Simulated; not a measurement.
# 2H-MoS2 on NbN(111): work function and capacitance, part 2 of 6

Wanted: Δφ, ε and EOT of 2H-MoS2 on NbN(111).

Plane-wave DFT, PBE-D3(BJ), built-in PAW.

So far, work function, upper face (eV): step 2 (the bare metal) 4.77.

**3. Film on the metal, relaxed, 10 atoms, units 1**

System of this step: 1 unit of 2H-MoS2 on NbN(111). The cell holds 10 atoms: 4 Nb, 3 N, 2 S and 1 Mo. Its edges and angles: a = 3.180 Å, b = 3.180 Å, c = 31.821 Å, α = 90.0°, β = 90.0°, γ = 120.0°. Regions: metal, 7 atoms (4 Nb and 3 N); film, 3 atoms (2 S and 1 Mo). Vacuum lies along c.

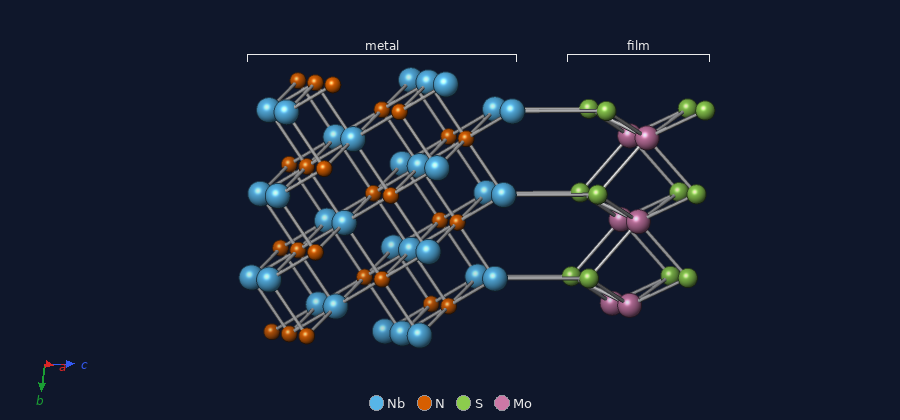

The cell of this step (niobium blue, nitrogen orange, sulfur green, molybdenum pink). 2×3×1 cells are drawn. Some periodic images of atoms are drawn too.

The structure is relaxed first, because levels and dipoles at a surface follow the positions of the outer atoms.

Input file input.yaml:

```yaml
crystal:
  lattice:
    - [3.18, 0.0, 0.0]
    - [-1.59, 2.753960784, 0.0]
    - [0.0, 0.0, 31.8209530592]
  atoms:
    - { symbol: Nb, position: [0.66666667, 0.33333333, 0.2828325092] }
    - { symbol: "N", position: [0.0, 0.0, 0.3218966824] }
    - { symbol: Nb, position: [0.33333333, 0.66666667, 0.3609608555] }
    - { symbol: "N", position: [0.66666667, 0.33333333, 0.4000250287] }
    - { symbol: Nb, position: [0.0, 0.0, 0.4390892018] }
    - { symbol: "N", position: [0.33333333, 0.66666667, 0.478153375] }
    - { symbol: Nb, position: [0.66666667, 0.33333333, 0.5172175482] }
    - { symbol: S, position: [0.66666667, 0.33333333, 0.6146376347] }
    - { symbol: Mo, position: [0.33333334, 0.66666666, 0.6659025627] }
    - { symbol: S, position: [0.66666667, 0.33333333, 0.7171674908] }
kpoints:
  mp_grid: { grid: [12, 12, 1] }
hamiltonian:
  xc: pbe
  dispersion: d3bj
scf:
  occupations: { method: fermi_dirac, width: 0.1 }
  convergence: { dr2_threshold: 1.0e-09 }
efield:
  axis: 3
  dipole_correction: true
  ramp_position: 0.97
  ramp_width: 0.06
relax:
  f_tol: 0.005
  max_steps: 90
  constraints: [{ sites: [0, 1, 2] }]
output:
  write_potential: true
  write_density: true
  volumetric_format: npy
```

Command:

```sh
$ dft run input.yaml --threads 4 --pin off --max-ram 8192MiB --backend cpu --events-out ev --progress --plain --runs-dir out
```

Numbers of over 12 decimals in the logs are rounded to 6 here.

Log:

```text
[...]
Crystal: 10 atoms, lattice volume = 278.675 Å³
Basis set: ecut = 420 eV, 5495 PW (Γ), exchange–correlation on 48×48×432 points (8 copies of the dense FFT grid, shifted against one another)
Bands: 57, of which v1, the nominal top of the filled ones, is band 47 counted from 1 (46 counted from 0)
Symmetry: 6 space group operations
[...]
k-points: 19 of 144 (time reversal used)
[...]
SCF iter   1: F=—  HF=-26131.745218 eV  |F-HF|=—  |Δ(HF+E_count)|=         —  Δρ=1.03e-2  dr2=5.73e0  ethr=1.77e-3  p=-0.008 e·Å  D=-5.52e-3 V/Å  ΔV_dip=0.18 eV  dr2_dipole=5.54e-1  V_vac-E_F(+/−)=5.23/5.06 eV  ⟨swp⟩=7.7  Hψ=5415  notcnv=0
[...]
SCF iter  12: F=-26131.577050 eV  HF=-26131.577050 eV  |F-HF|=4.18e-10  |Δ(HF+E_count)|=   3.59e-9  Δρ=2.61e-7  dr2=4.73e-10  ethr=1.08e-12  p=0.001 e·Å  D=8.79e-4 V/Å  ΔV_dip=-0.03 eV  dr2_dipole=4.71e-11  V_vac-E_F(+/−)=4.76/4.79 eV  ⟨swp⟩=9.6  Hψ=7526  notcnv=0
SCF 1 converged in 12 iterations: F = -26131.577050 eV  dr2 = 4.73e-10
[...]
relax step   1: F+E_penalty+E_count = -26131.57704956 eV  Δ(F+E_penalty+E_count) = +0.000e0 eV  max|allowed force component| = 1.198e0 eV/Å  Δτ_max = 0.0000 Å  (12 SCF iters, accepted)
[...]
SCF iter  12: F=-26131.858836 eV  HF=-26131.858836 eV  |F-HF|=4.87e-10  |Δ(HF+E_count)|=   2.01e-9  Δρ=2.48e-7  dr2=7.99e-10  ethr=1.08e-12  p=0.004 e·Å  D=2.49e-3 V/Å  ΔV_dip=-0.08 eV  dr2_dipole=2.67e-11  V_vac-E_F(+/−)=4.71/4.79 eV  ⟨swp⟩=9.2  Hψ=7037  notcnv=0
SCF 2 converged in 12 iterations: F = -26131.858836 eV  dr2 = 7.99e-10
relax step   2: F+E_penalty+E_count = -26131.85883633 eV  Δ(F+E_penalty+E_count) = -2.818e-1 eV  max|allowed force component| = 6.629e-1 eV/Å  Δτ_max = 0.1941 Å  (12 SCF iters, accepted)
[...]
SCF iter  11: F=-26132.116370 eV  HF=-26132.116370 eV  |F-HF|=1.30e-9  |Δ(HF+E_count)|=   4.93e-9  Δρ=3.14e-7  dr2=6.54e-10  ethr=1.08e-12  p=0.002 e·Å  D=1.41e-3 V/Å  ΔV_dip=-0.04 eV  dr2_dipole=3.68e-13  V_vac-E_F(+/−)=4.75/4.79 eV  ⟨swp⟩=9.6  Hψ=7432  notcnv=0
SCF 3 converged in 11 iterations: F = -26132.116370 eV  dr2 = 6.54e-10
relax step   3: F+E_penalty+E_count = -26132.11637007 eV  Δ(F+E_penalty+E_count) = -2.575e-1 eV  max|allowed force component| = 4.804e-1 eV/Å  Δτ_max = 0.1946 Å  (11 SCF iters, accepted)
[...]
relax step   4: F+E_penalty+E_count = -26132.27807917 eV  Δ(F+E_penalty+E_count) = -1.617e-1 eV  max|allowed force component| = 5.290e-1 eV/Å  Δτ_max = 0.1987 Å  (11 SCF iters, accepted)
[...]
relax step   5: F+E_penalty+E_count = -26132.36914292 eV  Δ(F+E_penalty+E_count) = -9.106e-2 eV  max|allowed force component| = 2.374e-1 eV/Å  Δτ_max = 0.2000 Å  (12 SCF iters, accepted)
[...]
relax step   6: F+E_penalty+E_count = -26132.38154649 eV  Δ(F+E_penalty+E_count) = -1.240e-2 eV  max|allowed force component| = 6.115e-2 eV/Å  Δτ_max = 0.0908 Å  (11 SCF iters, accepted)
[...]
relax step   7: F+E_penalty+E_count = -26132.38174910 eV  Δ(F+E_penalty+E_count) = -2.026e-4 eV  max|allowed force component| = 1.945e-2 eV/Å  Δτ_max = 0.0065 Å  (8 SCF iters, accepted)
SCF iter   1: F=—  HF=-26132.381771 eV  |F-HF|=—  |Δ(HF+E_count)|=         —  Δρ=2.01e-4  dr2=8.16e-4  ethr=1.13e-5  p=0.003 e·Å  D=1.68e-3 V/Å  ΔV_dip=-0.05 eV  dr2_dipole=1.74e-4  V_vac-E_F(+/−)=4.74/4.79 eV  ⟨swp⟩=1.4  Hψ=1433  notcnv=0
[...]
SCF iter   7: F=-26132.381792 eV  HF=-26132.381791 eV  |F-HF|=4.18e-9  |Δ(HF+E_count)|=   2.08e-8  Δρ=4.51e-7  dr2=9.14e-10  ethr=1.08e-12  p=0.003 e·Å  D=1.65e-3 V/Å  ΔV_dip=-0.05 eV  dr2_dipole=3.51e-11  V_vac-E_F(+/−)=4.74/4.79 eV  ⟨swp⟩=8.3  Hψ=8360  notcnv=0
SCF 8 converged in 7 iterations: F = -26132.381792 eV  dr2 = 9.14e-10
relax step   8: F+E_penalty+E_count = -26132.38179150 eV  Δ(F+E_penalty+E_count) = -4.240e-5 eV  max|allowed force component| = 4.191e-3 eV/Å  Δτ_max = 0.0029 Å  (7 SCF iters, accepted)
NSCF: frozen V_eff on 19 k-points
[...]
SCF converged after 7 iterations
Free energy (F): -26132.381792 eV
[...]
Internal energy: -26132.178192 eV  (E = F + TS)
E sigma→0 (E₀):  -26132.279992 eV
Entropy (-TS):   -0.203599 eV (-20.360 meV/atom)
Fermi energy:    5.740500 eV
Dipole field:    D = 0.001647 V/Å  (p = 0.002536 e·Å, saw-weighted, corrected)
Work function:   Φ+ = 4.7383 eV   Φ− = 4.7907 eV
[...]
--- Forces (eV/Å), atoms counted from 1 ---
  atom   1  Nb    -0.00000000     0.00000000     1.85709277
  atom   2  N      0.00000000    -0.00000000    -0.91698898
  atom   3  Nb     0.00000000    -0.00000000    -0.94000357
  atom   4  N      0.00000000     0.00000000    -0.00092203
  atom   5  Nb    -0.00000000     0.00000000     0.00076971
  atom   6  N     -0.00000000     0.00000000     0.00353891
  atom   7  Nb     0.00000000    -0.00000000    -0.00036803
  atom   8  S     -0.00000000     0.00000000    -0.00419083
  atom   9  Mo    -0.00000000     0.00000000     0.00083544
  atom  10  S      0.00000000     0.00000000     0.00021605
  max |Σ_I F_I| component: 2.06e-5 eV/Å
--- Band table (eV; the first three rows and the last of 19) ---
  k-point 0: bands = [... 43 lower, 4.2086, 4.9112, 4.9112, 4.9193, 5.1871, 5.8835, 5.8835, 6.0758, ... 6 higher]
  k-point 1: bands = [... 43 lower, 4.2293, 4.6180, 4.8931, 5.0058, 5.2853, 5.8643, 5.9710, 6.0921, ... 6 higher]
  k-point 2: bands = [... 43 lower, 4.4603, 4.5079, 4.6874, 5.3121, 5.4789, 5.8527, 6.1128, 6.3328, ... 6 higher]
  k-point 18: bands = [... 43 lower, 4.6904, 4.8096, 4.9620, 5.9590, 6.0557, 6.1605, 6.2305, 6.7846, ... 6 higher]
--- Relaxed structure (8 steps of the walk, 8 accepted, 0 SCFs on fresh bases) ---
  F+E_penalty+E_count = -26132.38179150 eV   max|allowed force component| = 4.191e-3 eV/Å
  atoms:
    - { symbol: Nb, position: [0.666667, 0.333333, 0.282833] }
[...]
- { symbol: Nb, position: [0.333333, 0.666667, 0.3609608555] }
    - { symbol: N, position: [0.666667, 0.333333, 0.400891] }
    - { symbol: Nb, position: [-1.978735116287947e-17, 5.551115143805312e-17, 0.441822] }
    - { symbol: N, position: [0.333333, 0.666667, 0.480219] }
    - { symbol: Nb, position: [0.666667, 0.333333, 0.513461] }
    - { symbol: S, position: [0.666667, 0.333333, 0.591312] }
    - { symbol: Mo, position: [0.333333, 0.666667, 0.641435] }
    - { symbol: S, position: [0.666667, 0.333333, 0.690163] }
```

Wall time 47 s (4 threads of Intel Xeon 6975P-C (Granite Rapids), shared host); peak memory 0.83 GiB.

Relaxation path:

```csv
step,energy less that of the first step (eV),largest force component (eV/Å)
1,0.0000,1.1983
2,-0.2818,0.6629
3,-0.5393,0.4804
4,-0.7010,0.5290
5,-0.7921,0.2374
6,-0.8045,0.0612
7,-0.8047,0.0195
8,-0.8047,0.0042
```

Forces are held to the 6 operations that the run works with; a distortion that breaks them can't arise in this run.

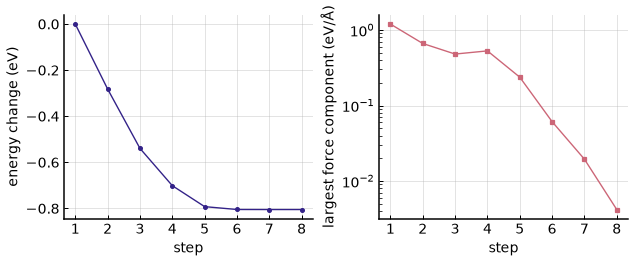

Energy and largest force along the relaxation.

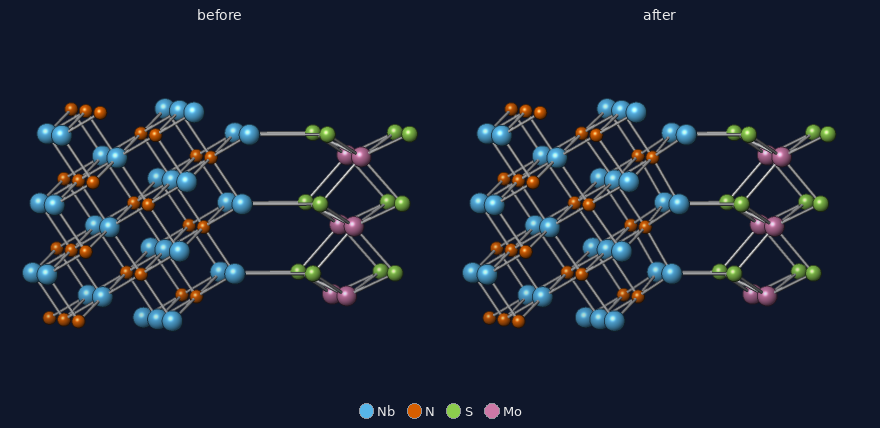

Before and after, at one scale.

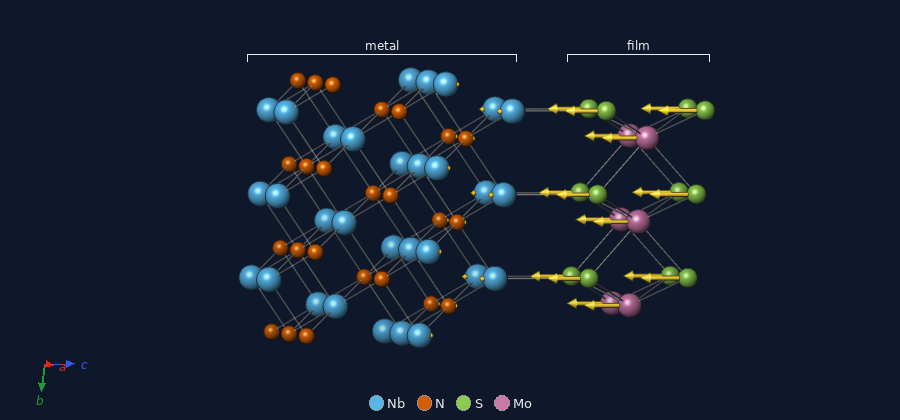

Displacements in the relaxation, exaggerated; the longest in the cell stands for 0.86 Å. 2×3×1 cells are drawn. Some periodic images of atoms are drawn too.

The atoms that moved most (Å):

```csv
atom,dx,dy,dz,length
S10,0.000,0.000,-0.859,0.859
Mo9,0.000,0.000,-0.779,0.779
S8,0.000,0.000,-0.742,0.742
Nb7,0.000,0.000,-0.120,0.120
Nb5,0.000,0.000,0.087,0.087
N6,0.000,0.000,0.066,0.066
N4,0.000,0.000,0.028,0.028
```

The relaxed structure:

```cif
data_structure
_symmetry_space_group_name_H-M 'P 1'
_symmetry_Int_Tables_number 1
_cell_length_a 3.1800
_cell_length_b 3.1800
_cell_length_c 31.8210
_cell_angle_alpha 90.000
_cell_angle_beta 90.000
_cell_angle_gamma 120.000
_cell_volume 278.68
loop_
_atom_site_label
_atom_site_type_symbol
_atom_site_fract_x
_atom_site_fract_y
_atom_site_fract_z
_atom_site_occupancy
Nb1 Nb 0.66667 0.33333 0.28283 1
N2 N 0.00000 0.00000 0.32190 1
Nb3 Nb 0.33333 0.66667 0.36096 1
N4 N 0.66667 0.33333 0.40089 1
Nb5 Nb 0.00000 0.00000 0.44182 1
N6 N 0.33333 0.66667 0.48022 1
Nb7 Nb 0.66667 0.33333 0.51346 1
S8 S 0.66667 0.33333 0.59131 1
Mo9 Mo 0.33333 0.66667 0.64143 1
S10 S 0.66667 0.33333 0.69016 1
```

Numbers from this step:

```yaml
energy_at_zero_smearing: -26132.2800 eV
work_function_upper_face: 4.738 eV
work_function_lower_face: 4.791 eV
dipole_along_the_normal: 0.002536 e·Å
step_between_the_vacuum_levels: -0.05239 eV
```

Running mean over 2.486 and then 6.263 Å of the planar mean; the ramp of the sawtooth is left out. The electron's electrostatic potential energy less the Fermi level by z:

```csv
z (Å),electron's electrostatic potential energy less the Fermi level (eV)
4,4.62
6,1.36
8,-4.35
10,-10.0
12,-13.4
14,-13.3
16,-10.9
18,-10.3
20,-7.83
22,-4.64
24,0.448
26,4.21
28,4.74
```

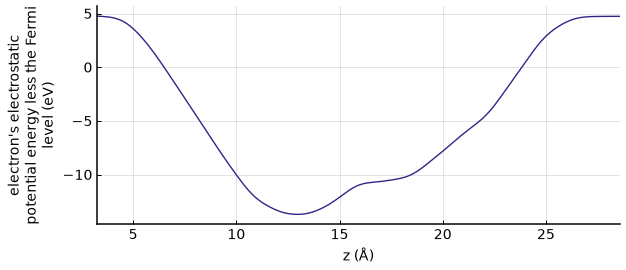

Electron's electrostatic potential energy less the Fermi level, plotted against z.

The relaxation took 8 steps and lowered the energy by 0.80 eV; the largest force on the free atoms ends at 0.0042 eV/Å.

The work function is now 4.74 eV, -0.03 eV from the bare metal.

**4. Atoms held, 10 atoms, units 1, field 0.1 V/Å**

A sawtooth potential applies the field, turning back in the middle of the vacuum. With the dipole correction the typed value is the field outside the slab. The induced dipole is small, so the SCF threshold is tight.

Input file input.yaml:

```yaml
crystal:
  lattice:
    - [3.18, 0.0, 0.0]
    - [-1.59, 2.753960784, 0.0]
    - [0.0, 0.0, 31.8209530592]
  atoms:
    - { symbol: Nb, position: [0.6666666667, 0.3333333333, 0.2828325092] }
    - { symbol: "N", position: [0.0, 0.0, 0.3218966824] }
    - { symbol: Nb, position: [0.3333333333, 0.6666666667, 0.3609608555] }
    - { symbol: "N", position: [0.6666666667, 0.3333333333, 0.4008906368] }
    - { symbol: Nb, position: [0.0, 0.0, 0.4418216941] }
    - { symbol: "N", position: [0.3333333333, 0.6666666667, 0.4802188139] }
    - { symbol: Nb, position: [0.6666666667, 0.3333333333, 0.5134614524] }
    - { symbol: S, position: [0.6666666667, 0.3333333333, 0.5913122399] }
    - { symbol: Mo, position: [0.3333333333, 0.6666666667, 0.64143485] }
    - { symbol: S, position: [0.6666666667, 0.3333333333, 0.6901633789] }
kpoints:
  mp_grid: { grid: [12, 12, 1] }
hamiltonian:
  xc: pbe
  dispersion: d3bj
scf:
  occupations: { method: fermi_dirac, width: 0.1 }
  convergence: { dr2_threshold: 1.0e-10 }
efield:
  axis: 3
  dipole_correction: true
  ramp_position: 0.97
  ramp_width: 0.06
  amplitude: 0.1
output:
  write_potential: true
  write_density: true
  volumetric_format: npy
```

Log:

```text
[...]
Crystal: 10 atoms, lattice volume = 278.675 Å³
Basis set: ecut = 420 eV, 5495 PW (Γ)
Bands: 57, of which v1, the nominal top of the filled ones, is band 47 counted from 1 (46 counted from 0)
Symmetry: 6 space group operations
[...]
k-points: 19 of 144 (time reversal used)
[...]
SCF iter   1: F=—  HF=-26144.884672 eV  |F-HF|=—  |Δ(HF+E_count)|=         —  Δρ=1.12e-1  dr2=6.66e1  ethr=3.10e-3  p=0.076 e·Å  D=4.96e-2 V/Å  ΔV_dip=-1.58 eV  dr2_dipole=2.31e0  V_vac-E_F(+/−)=6.33/4.99 eV  ⟨swp⟩=8.7  Hψ=5471  notcnv=0
[...]
SCF iter  17: F=-26132.385942 eV  HF=-26132.385942 eV  |F-HF|=7.28e-12  |Δ(HF+E_count)|=  1.60e-10  Δρ=4.44e-8  dr2=2.12e-11  ethr=1.00e-12  p=0.080 e·Å  D=5.20e-2 V/Å  ΔV_dip=-1.65 eV  dr2_dipole=2.72e-13  V_vac-E_F(+/−)=5.47/4.20 eV  ⟨swp⟩=6.8  Hψ=2888  notcnv=0
SCF 1 converged in 17 iterations: F = -26132.385942 eV  dr2 = 2.12e-11
[...]
SCF converged after 17 iterations
Free energy (F): -26132.385942 eV
[...]
Internal energy: -26132.182710 eV  (E = F + TS)
E sigma→0 (E₀):  -26132.284326 eV
Entropy (-TS):   -0.203232 eV (-20.323 meV/atom)
Fermi energy:    5.688118 eV
Dipole field:    D = 0.051961 V/Å  (p = 0.080023 e·Å, saw-weighted, corrected)
Work function:   not extracted (applied field tilts the vacuum); planar V_es + V_field profile in the machine report
[...]
--- Band table (eV; the first three rows and the last of 19) ---
  k-point 0: bands = [... 43 lower, 4.1704, 4.8520, 4.8593, 4.8593, 5.1353, 5.8315, 5.8315, 6.0231, ... 6 higher]
  k-point 1: bands = [... 43 lower, 4.1881, 4.5659, 4.8333, 4.9539, 5.2283, 5.8123, 5.9192, 6.0396, ... 6 higher]
  k-point 2: bands = [... 43 lower, 4.4058, 4.4557, 4.6357, 5.2603, 5.4183, 5.8024, 6.0614, 6.2802, ... 6 higher]
  k-point 18: bands = [... 43 lower, 4.6388, 4.7578, 4.9099, 5.9082, 6.0047, 6.1086, 6.1840, 6.7354, ... 6 higher]
```

Wall time 12 s (4 threads); peak memory 0.85 GiB.

Reading the cycles: dr2 is the Hartree energy of the density residual (eV), the measure of convergence; HF is the Harris–Foulkes estimate of the energy, which meets the free energy F at convergence.

Numbers from this step:

* energy at zero smearing: -26132.2843 eV
* dipole along the normal: 0.08002 e·Å

The dipole is 0.0800 e·Å.

**5. Atoms held, 10 atoms, units 1, field -0.1 V/Å**

input.yaml: that of step 4 with these lines changed.

```diff
@@ -29,3 +29,3 @@
   ramp_width: 0.06
-  amplitude: 0.1
+  amplitude: -0.1
 output:
```

Log:

```text
[...]
Crystal: 10 atoms, lattice volume = 278.675 Å³
Basis set: ecut = 420 eV, 5495 PW (Γ)
Bands: 57, of which v1, the nominal top of the filled ones, is band 47 counted from 1 (46 counted from 0)
Symmetry: 6 space group operations
[...]
k-points: 19 of 144 (time reversal used)
[...]
SCF iter   1: F=—  HF=-26144.905782 eV  |F-HF|=—  |Δ(HF+E_count)|=         —  Δρ=1.12e-1  dr2=6.77e1  ethr=3.10e-3  p=-0.077 e·Å  D=-4.97e-2 V/Å  ΔV_dip=1.58 eV  dr2_dipole=2.44e0  V_vac-E_F(+/−)=4.92/6.19 eV  ⟨swp⟩=8.6  Hψ=5456  notcnv=0
[...]
SCF iter  17: F=-26132.385430 eV  HF=-26132.385430 eV  |F-HF|=7.64e-11  |Δ(HF+E_count)|=  1.20e-10  Δρ=3.78e-8  dr2=2.62e-11  ethr=1.00e-12  p=-0.075 e·Å  D=-4.86e-2 V/Å  ΔV_dip=1.55 eV  dr2_dipole=5.32e-12  V_vac-E_F(+/−)=4.03/5.33 eV  ⟨swp⟩=6.9  Hψ=3034  notcnv=0
SCF 1 converged in 17 iterations: F = -26132.385430 eV  dr2 = 2.62e-11
[...]
SCF converged after 17 iterations
Free energy (F): -26132.385430 eV
[...]
Internal energy: -26132.181460 eV  (E = F + TS)
E sigma→0 (E₀):  -26132.283445 eV
Entropy (-TS):   -0.203970 eV (-20.397 meV/atom)
Fermi energy:    5.792042 eV
Dipole field:    D = -0.048611 V/Å  (p = -0.074863 e·Å, saw-weighted, corrected)
Work function:   not extracted (applied field tilts the vacuum); planar V_es + V_field profile in the machine report
[...]
--- Band table (eV; the first three rows and the last of 19) ---
  k-point 0: bands = [... 43 lower, 4.2476, 4.9622, 4.9622, 4.9858, 5.2380, 5.9345, 5.9345, 6.1277, ... 6 higher]
  k-point 1: bands = [... 43 lower, 4.2722, 4.6692, 4.9518, 5.0568, 5.3416, 5.9155, 6.0219, 6.1438, ... 6 higher]
  k-point 2: bands = [... 43 lower, 4.5140, 4.5593, 4.7382, 5.3631, 5.5386, 5.9023, 6.1634, 6.3846, ... 6 higher]
  k-point 18: bands = [... 43 lower, 4.7412, 4.8606, 5.0132, 6.0090, 6.1057, 6.2114, 6.2764, 6.8329, ... 6 higher]
```

The job ended after 12 s (4 threads; peak memory 0.85 GiB).

This step gave:

| Property | Result |
| --- | --- |
| energy at zero smearing | -26132.2834 eV |
| dipole along the normal | -0.07486 e·Å |

The dipole is -0.0749 e·Å.

(Continued in part 3 of 6.)

[Logs are printed without paths, hosts, clocks, repeated set-up lines and the standing remarks that a program may print on its own settings, such as how far it seeks lower states.]

[Hosts, paths, dates, database ids (printed as entryN), source tags and the programs' standing remarks are cut or masked in the printed files.]

[Maps of the electrostatic potential energy from the program leave out the sawtooth potential of an applied field or a dipole correction, so their vacuum need not be flat; planar profiles and work functions include it.]
